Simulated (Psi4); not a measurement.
# DSD-PBEP86/6-31G(d) (density fitting for correlation, spherical functions) run of CH4FGeN (SMILES [H]/N=[C](/F)[GeH3])

What is the vertical ionisation energy of CH4FGeN at DSD-PBEP86/6-31G* (density fitting for correlation, spherical functions)? 

Program for the calculation: Psi4 1.11.

1 further run of the same task is left out (set aside as unsound or not needed). Runs told in other sessions of the task aren't counted.

**1. The system as given**

The species is CH4FGeN (8 atoms), meant as a singlet with charge 0. As SMILES, `[H]/N=[C](/F)[GeH3]`. Geometry: relaxed at PBE0-D4/def2-TZVP.

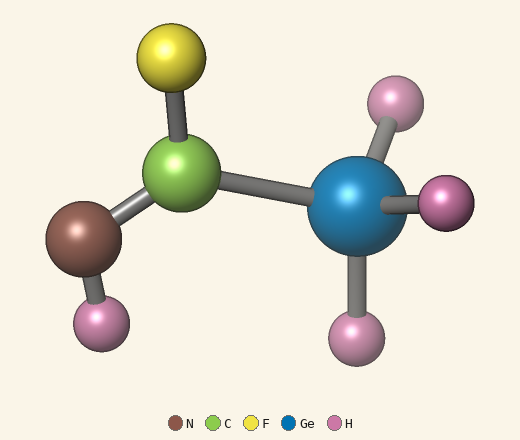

The structure, seen from a chosen angle (nitrogen brown, carbon green, fluorine yellow, germanium blue, hydrogen pink).

**2. A single-point energy at DSD-PBEP86/6-31G(d) (density fitting for correlation, spherical functions)**

File ch4fgen.xyz:

```xyz
8
CH4FGeN
N      1.895900     0.222300    -0.348500
C      0.908100     0.027300     0.385600
F      1.137400    -0.127100     1.702400
Ge    -1.019900    -0.103800    -0.035500
H      1.617200     0.325400    -1.319900
H     -1.766200     1.006900     0.710300
H     -1.149700     0.071600    -1.553900
H     -1.530700    -1.479600     0.403700
```

File run.py:

```python
import numpy as np
from ase.calculators.psi4 import Psi4
from ase.io import read

a = read('ch4fgen.xyz')
calc = Psi4(atoms=a, method='dsd-pbep86', basis='6-31G*', memory='2200MB', num_threads=1, charge=0, multiplicity=1, label='calc')
calc.psi4.set_options({'puream': True, 'e_convergence': 1e-09, 'd_convergence': 1e-08, 'scf_type': 'pk', 'dft_radial_points': 99, 'dft_spherical_points': 590, 'num_frozen_docc': 12})
a.calc = calc

print(f'energy: {a.get_potential_energy():.6f} eV')
```

On the command line:

```bash
python run.py
```

calc.dat:

```text
[...]
  Running in c1 symmetry.
[...]
  Nuclear repulsion =  257.992179624617791
[...]
  Multiplicity = 1
[...]
  Nalpha       = 29
  Nbeta        = 29
[...]
    Number of basis functions: 82
[...]
   @RKS iter   1: -2268.89909958964745   -2.83826e+00   3.04039e-02 DIIS/ADIIS
[...]
   @RKS iter  13: -2270.22129959049335   -2.27374e-12   2.33834e-09 DIIS
[...]
    Orbital Energies [Eh]
    ---------------------
    Doubly Occupied:
       1A   -402.992227     2A    -51.376466     3A    -45.610279
       4A    -45.610091     5A    -45.610067     6A    -25.747166
       7A    -15.136200     8A    -10.991604     9A     -6.899279
      10A     -4.940077    11A     -4.939527    12A     -4.939329
      13A     -1.514541    14A     -1.513118    15A     -1.512667
      16A     -1.509731    17A     -1.509616    18A     -1.491612
      19A     -1.127664    20A     -0.785299    21A     -0.720412
      22A     -0.643293    23A     -0.615507    24A     -0.589802
      25A     -0.505493    26A     -0.459393    27A     -0.453471
      28A     -0.406472    29A     -0.378728
[...]
  @RKS Final Energy: -2270.22129959049335
   => Energetics <=
    Nuclear Repulsion Energy =            257.9921796246177905
    One-Electron Energy =               -3674.7348909778029338
    Two-Electron Energy =                1175.8234498338415506
    DFT Exchange-Correlation Energy =     -29.3020380711496315
    Empirical Dispersion Energy =           0.0000000000000000
    VV10 Nonlocal Energy =                  0.0000000000000000
    Total Energy =                      -2270.2212995904933450
[...]
 Multipole Moments:
 ------------------------------------------------------------------------------------
     Multipole            Electronic (a.u.)      Nuclear  (a.u.)        Total (a.u.)
 ------------------------------------------------------------------------------------
 L = 1.  Multiply by 2.5417464519 to convert [e a0] to [Debye]
 Dipole X            :         -5.9166963            4.8042873           -1.1124090
 Dipole Y            :         -0.6767287            0.6620271           -0.0147016
 Dipole Z            :          0.7423134           -1.4420851           -0.6997718
 Magnitude           :                                                    1.3142871
[...]
```

The script printed:

```text
energy: -61785.843871 eV
```

It took 9.3 s on 1 thread of Intel Xeon 6975P-C (Granite Rapids), shared host; peak memory 1.2 GiB.

**3. The doublet cation at the same level**

File calc.py:

```python
import psi4

psi4.set_memory(2200000000)
psi4.set_num_threads(1)
psi4.set_output_file('output.dat', False)

m = psi4.geometry("""
1 2
N      3.58273176     0.42008612    -0.65856955
C      1.71606029     0.05158952     0.72867839
F      2.14937449    -0.24018419     3.21706975
Ge    -1.92733167    -0.19615357    -0.06708528
H      3.05606509     0.61491688    -2.49424951
H     -3.33763428     1.90276523     1.34227247
H     -2.17261813     0.13530439    -2.93644543
H     -2.89260378    -2.79603877     0.76288244
units bohr
symmetry c1
""")

options = {'basis': '6-31G*', 'reference': 'uks', 'puream': True, 'e_convergence': 1e-09, 'd_convergence': 1e-08, 'scf_type': 'pk', 'dft_radial_points': 99, 'dft_spherical_points': 590, 'num_frozen_docc': 12, 'maxiter': 100}
psi4.set_options(options)

E = psi4.energy("dsd-pbep86")
print('E =', round(E, 9))
```

On the command line:

```bash
python calc.py
```

output.dat:

```text
[...]
  Running in c1 symmetry.
[...]
  Nuclear repulsion =  257.992180007590889
[...]
  Multiplicity = 2
[...]
  Nalpha       = 29
  Nbeta        = 28
[...]
    Number of basis functions: 82
[...]
   @UKS iter   1: -2268.61448723957074   -2.55365e+00   2.99770e-02 ADIIS/DIIS
[...]
   @UKS iter  20: -2269.85648473022684   -3.63798e-12   9.37342e-09 DIIS
[...]
   @S^2 Observed:                7.813499225E-01
[...]
    Orbital Energies [Eh]
    ---------------------
    Alpha Occupied:
       1A   -403.199234     2A    -51.583378     3A    -45.818217
       4A    -45.816514     5A    -45.816469     6A    -26.015823
       7A    -15.518637     8A    -11.289750     9A     -7.106310
      10A     -5.150532    11A     -5.144635    12A     -5.144355
      13A     -1.755298    14A     -1.724536    15A     -1.719574
      16A     -1.719324    17A     -1.714578    18A     -1.714521
      19A     -1.478911    20A     -1.071674    21A     -0.992602
      22A     -0.933954    23A     -0.871670    24A     -0.859331
      25A     -0.824638    26A     -0.746531    27A     -0.691379
      28A     -0.641546    29A     -0.640429
    Alpha Virtual:
[...]
  @UKS Final Energy: -2269.85648473022684
   => Energetics <=
    Nuclear Repulsion Energy =            257.9921800075908891
    One-Electron Energy =               -3660.7858935334334092
    Two-Electron Energy =                1162.1320467062546413
    DFT Exchange-Correlation Energy =     -29.1948179106390207
    Empirical Dispersion Energy =           0.0000000000000000
    VV10 Nonlocal Energy =                  0.0000000000000000
    Total Energy =                      -2269.8564847302268390
  UHF NO Occupations:
  HONO-2 :   27  A 1.9964501
  HONO-1 :   28  A 1.9888415
[...]
 Multipole Moments:
 ------------------------------------------------------------------------------------
     Multipole            Electronic (a.u.)      Nuclear  (a.u.)        Total (a.u.)
 ------------------------------------------------------------------------------------
 L = 1.  Multiply by 2.5417464519 to convert [e a0] to [Debye]
 Dipole X            :         -3.8325242            4.8042873            0.9717631
 Dipole Y            :         -0.4209048            0.6620271            0.2411223
 Dipole Z            :          0.3520669           -1.4420851           -1.0900182
 Magnitude           :                                                    1.4800686
[...]
```

On the terminal:

```text
E = -2270.207272302
```

Run time: 17 s. Hardware: 1 thread of Intel Xeon 6975P-C (Granite Rapids), shared host; peak memory 1.1 GiB.

**4. Outcome**

Level: DSD-PBEP86/6-31G* (density fitting for correlation, spherical functions), 12 core orbitals frozen.

| quantity | value |
| --- | --- |
| singlet CH4FGeN: total energy | -2270.58790 Eh |
| singlet CH4FGeN: HOMO energy (SCF part's orbitals) | -10.31 eV |
| singlet CH4FGeN: LUMO energy (SCF part's orbitals) | 2.14 eV |
| singlet CH4FGeN: HOMO–LUMO gap (SCF part's orbitals) | 12.45 eV |
| doublet cation: total energy | -2270.20727 Eh |
| doublet cation: HOMO energy (SCF part's orbitals) (highest over α and β) | -17.25 eV |
| doublet cation: LUMO energy (SCF part's orbitals) (lowest over α and β) | -9.46 eV |
| doublet cation: ⟨S²⟩ | 0.781 |
| vertical ionisation energy (to the doublet cation) | 10.357 eV |

The vertical ionisation energy comes to 10.36 eV (999 kJ/mol). The negative HOMO energy of the first species, 10.31 eV, lies 0.05 eV below that difference.
